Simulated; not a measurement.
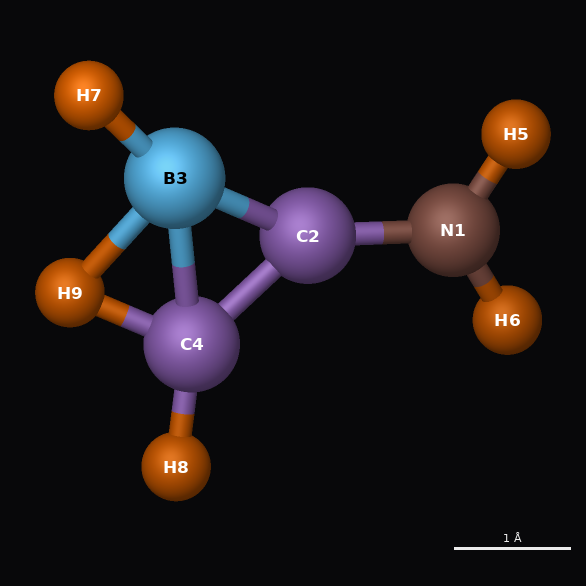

Numbered structure. Charge +1, singlet. The computed structure is the end point of a PBE0-D4/def2-TZVP optimisation. No frequency run is at hand to confirm it as a minimum.

List the bonds and their lengths.

```csv
bond,length (Å)
N1–C2,1.298
N1–H5,1.008
N1–H6,1.009
C2–B3,1.462
C2–C4,1.375
B3–C4,1.592
B3–H7,1.176
B3–H9,1.447
C4–H8,1.085
C4–H9,1.150
```

The PBE0-D4/def2-TZVP run behind this (9 atoms in its input) needed 28 s of wall time on 2 threads of Arm Neoverse V2. The host was shared, so the time is rough. The program was a development build.
